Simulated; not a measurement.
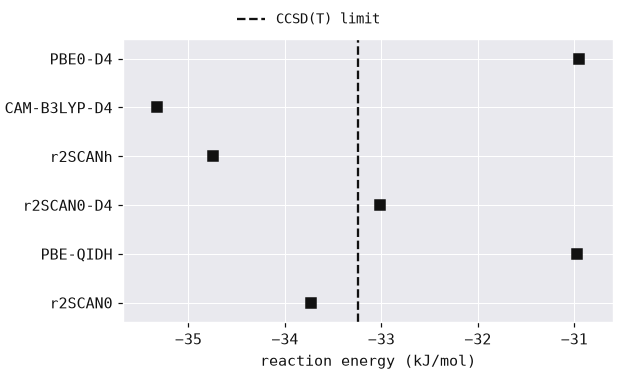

Electronic reaction energy of SiH₂O₂Br₂ (O[Si](O)(Br)Br) + HF (F) → SiHOBr₂F (O[Si](F)(Br)Br) + H₂O (O) (SMILES in brackets) at several levels (functionals in def2-TZVPP unless a basis is named), isolated molecules at PBE0-D4 triple-zeta geometries, minima by their frequencies, no zero-point or thermal terms. The line is frozen-core CCSD(T) at the basis limit (MP2 extrapolated from triple and quadruple zeta, plus CCSD(T) less MP2 in a smaller set). PBE-QIDH holds a correlation term that converges slowly with the basis, so part of the distance to the limit is basis error. No dispersion term is added to r2SCANh, PBE-QIDH and r2SCAN0.

Which level comes closest to the line (CCSD(T) limit), and which misses most?

Closest r2SCAN0-D4 (−33.0 kJ/mol), against −33.2 kJ/mol; farthest PBE0-D4 (−31.0 kJ/mol).

What range do the values span, the line included?

From −35.3 kJ/mol (CAM-B3LYP-D4) to −31.0 kJ/mol (PBE0-D4).

Note: no scalar relativity up to krypton; outer-core shells are correlated without core-valence functions, which makes the correlated values less sure.
